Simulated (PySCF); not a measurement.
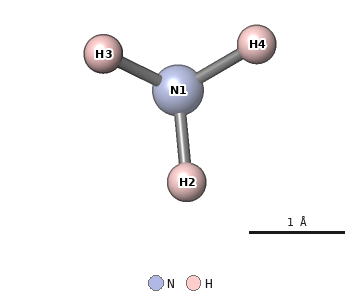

The structure as given in the input (ball-and-stick view, seen on its broad side; atoms are numbered from 1 in the order of the input). Bond lengths as drawn: H–N 1.01 Å.

## Run report: NH3, frequency calculation

NH3, computed with RKS PBE0-D4/def2-TZVP, density fitting (PySCF 2.14.0).

The geometry comes from this level: PBE0-D4/def2-TZVP.

The program's output
```
Vibrations: 1031.06 1669.61 1669.94 3502.40 3630.69 3632.35 cm⁻¹, zero-point energy 0.938315 eV
Total energy -1537.809357 eV, <S^2> 0.0000
```

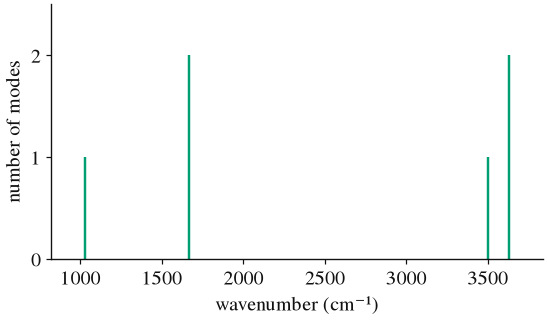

Harmonic vibrational wavenumbers from the force constants; neighbouring modes closer than 12 cm⁻¹ are counted in one stick. 6 modes from 1031 to 3632 cm⁻¹, none imaginary.

This output came from the following input.

Input
```python
import json, numpy as np
from pyscf import gto, scf, dft, mp, cc
EV, BOHR = 27.211386245988, 0.529177210903
mol = gto.M(atom="""
N 0.749855 -0.314350 0.200003
H 0.778028 -0.828136 1.071901
H 1.423939 0.437462 0.276086
H 1.082359 -0.939221 -0.524126
""", basis="def2-tzvp", charge=0, spin=0, max_memory=8670, verbose=0)
def mean_field(mol, dm=None):
    mf = dft.RKS(mol, xc="pbe0").density_fit()
    mf.conv_tol = 1e-9; mf.grids.level = 4
    mf.kernel(dm0=dm)
    if not mf.converged: mf = mf.newton().run(mf.mo_coeff, mf.mo_occ)
    assert mf.converged
    return mf
def d4(mol):
    from pyscf.dispersion.dftd4 import DFTD4Dispersion
    real = gto.M(atom=[(mol.atom_pure_symbol(i), mol.atom_coord(i)) for i in range(4)], unit='B', charge=mol.charge, spin=None, basis='def2-svp', verbose=0)
    r = DFTD4Dispersion(real, xc="pbe0", atm=True).get_dispersion(grad=True); return r["energy"], r["gradient"]
def energy_and_gradient(mol, dm=None):
    mf = mean_field(mol, dm); e, g = d4(mol)
    return mf, (mf.e_tot + e) * EV, (mf.nuc_grad_method().kernel()[:4] + g) * EV / BOHR
out = {}
from pyscf.hessian import thermo
mf = mean_field(mol); n = mol.natm; h = mf.Hessian().kernel(); x0 = mol.atom_coords()
for i in range(n):
    for a in range(3):
        g = []
        for s in (1, -1):
            x = x0.copy(); x[i, a] += s * 0.005; g.append(d4(mol.set_geom_(x, unit='B', inplace=False))[1])
        h[i, :, a, :] += (g[0] - g[1]) / 0.01
for i in range(n): h[i, i] -= h[i].sum(0)  # translational sum rule: the analytic Hessian lacks the grid's response
w = thermo.harmonic_analysis(mol, h, imaginary_freq=False)['freq_wavenumber']; r = w[w > 0] * 1.239842e-4; T = [298.15, 498.15, 698.15, 898.15]
print("Vibrations: " + " ".join(f"{a:.2f}" for a in w) + f" cm⁻¹, zero-point energy {r.sum() / 2:.6f} eV")
A = [r.sum() / 2 + 8.617333e-5 * t * np.log(1 - np.exp(-r / 8.617333e-5 / t)).sum() for t in T]
out.update(energy=(mf.e_tot + d4(mol)[0]) * EV, converged=True, hessian=(h.transpose(0, 2, 1, 3).reshape(3 * n, -1) * EV / BOHR**2).round(5).tolist(), temperatures=T, free_energy=A)
out['s2'] = mf.spin_square()[0]; out['nelec'] = mol.nelec
print(f"Total energy {out['energy']:.6f} eV, <S^2> {out['s2']:.4f}")
json.dump(out, open("out.json", "w"), default=float)
```

Launch command:
```bash
OMP_NUM_THREADS=4 python run.py
```

Results in brief

```json
{"quantity": "outcome", "value": "converged"}
{"quantity": "total energy", "value": "−1537.8094 eV"}
{"quantity": "hardware", "value": "4 threads of Arm Neoverse V2, 23 GiB of memory available, shared host"}
{"quantity": "wall time", "value": "5.3 s (CPU time 16 s)"}
{"quantity": "peak memory", "value": "0.72 GiB"}
```
